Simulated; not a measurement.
Single-point calculation, with input and output: GaC3

- system: GaC3 (Pm-3m, 8 atoms in the cell)
- method: DFT PBE, scalar-relativistic, plane waves, PAW, no spin polarisation

The structure was made by swapping elements on the sites of another compound; it need not be a known phase. It belongs to a series of runs on one base structure; here: ReO3 type (Pm-3m, No. 221); cell x2.

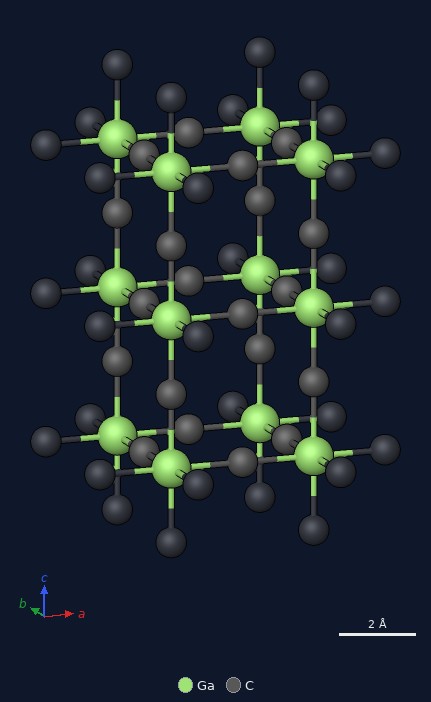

*The structure as given in the input (ball-and-stick view of the cell of the calculation, seen slightly off an axis; neighbours outside the cell are drawn fainter).*

Near neighbours in the crystal (not all of them lie inside the picture): Ga has 6 C at 2.01 Å; C has 2 Ga at 2.01 Å.

**Results in brief**

- outcome: converged
- space group (tolerance 0.01 Å): Pm-3m (221)
- electrons treated: 50
- free energy: −9042.1127 eV
- Fermi energy: 3.411 eV
- gap on the k-point mesh: none (metallic)
- pressure: −0.03 GPa
- largest force (length of the vector): under 0.001 eV/Å
- hardware: 1 thread of Arm Neoverse V2, 24 GiB of memory available, shared host
- wall time: 7.7 s
- peak memory: 0.4 GiB

**The input**
```yaml
crystal:
  lattice:
    - [4.0274431876, 0.0, 0.0]
    - [0.0, 4.0274431876, 0.0]
    - [0.0, 0.0, 8.0548863752]
  atoms:
    - { symbol: Ga, position: [0.0, 1.0, 0.5] }
    - { symbol: Ga, position: [0.0, 1.0, 0.0] }
    - { symbol: C, position: [0.5, 0.0, 0.0] }
    - { symbol: C, position: [0.5, 0.0, 0.5] }
    - { symbol: C, position: [0.0, 0.5, 0.0] }
    - { symbol: C, position: [0.0, 0.5, 0.5] }
    - { symbol: C, position: [0.0, 1.0, 0.25] }
    - { symbol: C, position: [0.0, 1.0, 0.75] }
basis:
  ecutwfc: 420
kpoints:
  mp_grid: { grid: [6, 6, 4] }
hamiltonian:
  xc: pbe
scf:
  occupations: { method: gaussian, width: 0.1 }
output:
  forces: true
  stress: true
  eigenvalues: true
```

Command:
```bash
dft run input.yaml --threads 1 --pin off --max-ram 2560MiB --backend cpu --events-out ev --progress --plain --runs-dir out
```

**The program's output**
```
Engine: dft, aarch64-unknown-linux-gnu
Pseudopotentials: kind: paw
Pseudopotential: Ga, paw, valence charge 13, recommended cutoff 420 eV (normal), Ga.paw
Pseudopotential: C, paw, valence charge 4, recommended cutoff 420 eV (normal), C.paw
Functional definition: PBE
  parameter kappa = 0.804
  parameter beta = 0.06672455060314922
  exchange = pbe_x(kappa = kappa, mu = beta*pi^2/3)
  correlation = pbe_c(beta = beta)
Crystal: 8 atoms, lattice volume = 130.653 Å³
Basis set: ecut = 420 eV, 2587 PW (Γ), exchange–correlation on 54×54×108 points (8 copies of the dense FFT grid, shifted against one another)
Bands: 33, of which v1, the nominal top of the filled ones, is band 25 counted from 1 (24 counted from 0)
Symmetry: 32 space group operations
Space group: Pm-3m (ITA 221), of the structure as read, at distance tolerance 5.1e-5 Å
k-points: 30 of 144
Non-local potential: Ga, projectors of the file, l = 0: 2, l = 1: 2, l = 2: 3, l = 3: 1
Non-local potential: C, projectors of the file, l = 0: 2, l = 1: 2, l = 2: 1
PAW form: soft (Blöchl's): semilocal exchange-correlation on the pseudo side does not see the compensation charge
PAW one-centre angular grid: Ga, 590 points (default); XC on 64 Gauss nodes
PAW one-centre angular grid: C, 110 points (default); XC on 64 Gauss nodes
Initial density: superposition of atomic densities (neutral atoms: chi_scale 0, normalization atom), corrected by the library's trained network
Initial wavefunctions: pseudopotential atomic-orbital guess
Functional: x = pbe(κ = 0.804, μ = 0.2195149727645171), c = pbe(β = 0.06672455060314922)
SCF iter   1: F=—  HF=-9042.106611 eV  |F-HF|=—  |Δ(HF+E_count)|=         —  Δρ=4.24e-3  dr2=2.00e-2  ethr=1.77e-3  ⟨swp⟩=6.0  Hψ=3780  notcnv=0
preconditioner: auto → LDOS  [metal: Δε(μ)=0.010 eV  Ē_g=10.013 eV  σ=0.100 eV  W_gap=0.05  n_scr=28 (ndim 8)  ℏωp=23.0 eV  f_vac=0.107  D(μ)=6.97/eV (n_scr^D=54)  β→1.0]
SCF iter   2: F=—  HF=-9042.112532 eV  |F-HF|=—  |Δ(HF+E_count)|=   5.92e-3  Δρ=1.41e-3  dr2=2.78e-3  ethr=4.01e-5  ⟨swp⟩=2.1  Hψ=1912  notcnv=0
SCF iter   3: F=—  HF=-9042.112783 eV  |F-HF|=—  |Δ(HF+E_count)|=   2.51e-4  Δρ=8.50e-4  dr2=6.41e-4  ethr=5.56e-6  ⟨swp⟩=2.0  Hψ=1675  notcnv=0
SCF iter   4: F=—  HF=-9042.112372 eV  |F-HF|=—  |Δ(HF+E_count)|=   4.11e-4  Δρ=1.79e-4  dr2=6.18e-5  ethr=1.28e-6  ⟨swp⟩=2.0  Hψ=1658  notcnv=0
SCF iter   5: F=—  HF=-9042.112664 eV  |F-HF|=—  |Δ(HF+E_count)|=   2.92e-4  Δρ=7.18e-5  dr2=6.14e-6  ethr=1.24e-7  ⟨swp⟩=2.2  Hψ=1368  notcnv=0
SCF iter   6: F=—  HF=-9042.112667 eV  |F-HF|=—  |Δ(HF+E_count)|=   2.51e-6  Δρ=1.53e-5  dr2=4.03e-7  ethr=1.23e-8  ⟨swp⟩=2.0  Hψ=1688  notcnv=0
SCF iter   7: F=-9042.112667 eV  HF=-9042.112667 eV  |F-HF|=2.88e-9  |Δ(HF+E_count)|=   3.21e-9  Δρ=3.08e-6  dr2=1.00e-8  ethr=2.00e-10  ⟨swp⟩=6.5  Hψ=3469  notcnv=0
SCF 1 converged in 7 iterations: F = -9042.112667 eV  dr2 = 1.00e-8
  greatest PAW one-centre occupation: 0.995 electrons in one spin orbital (limit 2), on the Ga atom at site 1 (counted from 0), in its partial waves of l = 2
```

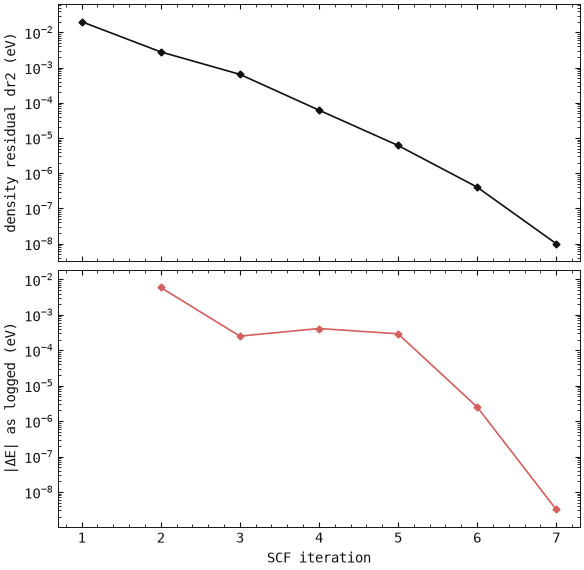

*Convergence of the self-consistent field: density residual dr2 and size of the energy change against the SCF iteration.*

The residual falls at every step.

```
SCF converged after 7 iterations
Free energy (F): -9042.112667 eV
Harris-Foulkes:  -9042.112667 eV  (|F-HF|=2.88e-9)
Internal energy: -9042.077270 eV  (E = F + TS)
E sigma→0 (E₀):  -9042.094968 eV
Entropy (-TS):   -0.035397 eV (-4.425 meV/atom)
Fermi energy:    3.410701 eV
--- Per-component energies (eV) ---
  E_band       = -276.711652
  E_kinetic    = 691.999191
  E_local      = -5865.586410  (includes V_loc(G=0)·N_el)
  E_nonlocal   = 1026.329616
  E_hartree    = 2584.853901
  E_xc         = -404.510352
  E_vxc        = -443.823317  (∫ρ·V_xc dr)
  E_paw        = -4566.866646  (= ΣΔE_a)
  E_vpaw       = -855.339430  (= ΣTr[D̂ρ^β])
  E_aug_tail   = -0.000261  (compensation charges beyond the density's cutoff)
  E_ewald      = -2508.296307
  E_smearing   = -0.035397  (= −TS)
  E_closure    = -0.000000  (closes the sum)
  Σ components = -9042.112667   (vs F -9042.112667, Δ=0.00e0)
--- Forces (eV/Å), atoms counted from 1 ---
  atom   1  Ga    -0.00000000    -0.00000000     0.00000000
  atom   2  Ga     0.00000000     0.00000000     0.00000000
  atom   3  C     -0.00000000     0.00000000     0.00000000
  atom   4  C     -0.00000000    -0.00000000     0.00000000
  atom   5  C     -0.00000000     0.00000000     0.00000000
  atom   6  C     -0.00000000    -0.00000000     0.00000000
  atom   7  C      0.00000000     0.00000000     0.00000000
  atom   8  C      0.00000000     0.00000000     0.00000000
  max |Σ_I F_I| component: 2.13e-29 eV/Å
--- Stress (GPa, compression-positive) ---
       -0.350277       0.000000       0.000000
       -0.000000      -0.350277       0.000000
        0.000000       0.000000       0.603228
  P = ⅓ Tr σ = -0.0324 GPa (-0.324 kbar)
--- Band table (eV; the first three rows and the last of 30) ---
  k-point 0: bands = ["-11.1648", "-11.1600", "-11.1497", "-11.0597", "-10.6368", "-10.6368", "-10.6221", "-10.6215", "-10.6128", "-10.6128", "-9.7407", "-8.7174", "-6.7082", "-3.7101", "-3.6909", "-3.6083", "-0.9563", "-0.9563", "-0.9351", "-0.4271", "-0.4271", "1.5609", "2.9469", "3.4655", "3.4655", "3.7558", "4.3671", "4.3750", "4.3750", "4.6689", "4.6689", "4.8062", "4.8062"]
  k-point 1: bands = ["-11.1641", "-11.1607", "-11.1343", "-11.0708", "-10.6333", "-10.6333", "-10.6220", "-10.6215", "-10.6163", "-10.6163", "-9.6475", "-8.9697", "-6.2574", "-4.2498", "-3.6956", "-3.6237", "-0.8893", "-0.8893", "-0.5176", "-0.5176", "-0.4532", "1.1642", "3.3239", "3.6276", "3.6276", "3.8405", "4.2720", "4.2934", "4.2934", "4.5670", "4.6660", "4.6660", "4.7369"]
  k-point 2: bands = ["-11.1624", "-11.1624", "-11.1004", "-11.1004", "-10.6248", "-10.6248", "-10.6248", "-10.6248", "-10.6218", "-10.6218", "-9.3720", "-9.3720", "-5.2948", "-5.2948", "-3.6602", "-3.6602", "-0.7151", "-0.7151", "-0.7151", "-0.7151", "0.3963", "0.3963", "3.9858", "3.9858", "3.9931", "3.9931", "3.9931", "3.9931", "4.0506", "4.0506", "4.6723", "4.6723", "4.6723"]
  k-point 29: bands = ["-11.0236", "-11.0236", "-10.9561", "-10.9561", "-10.6749", "-10.6749", "-10.6505", "-10.6505", "-10.6505", "-10.6505", "-7.1224", "-7.1224", "-6.3889", "-6.3889", "-6.3889", "-6.3889", "-3.3542", "-3.3542", "1.0098", "1.0098", "1.8403", "1.8403", "1.8403", "1.8403", "3.2265", "3.2265", "4.9669", "4.9669", "5.2226", "5.2226", "5.2226", "5.2226", "5.9737"]
```

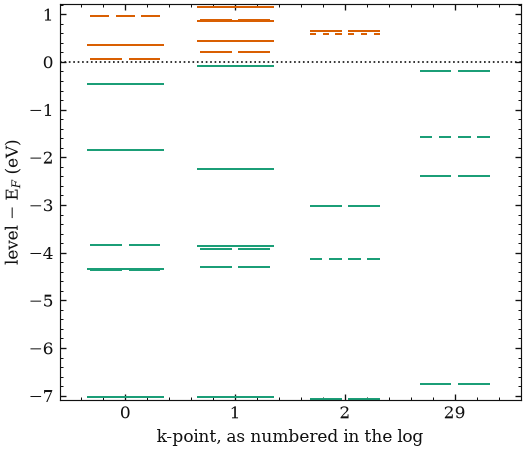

*Kohn–Sham levels near the Fermi level (dotted) at the few k-points that the log prints; levels within 0.02 eV of each other stand side by side.*

The system is metallic on the full mesh.
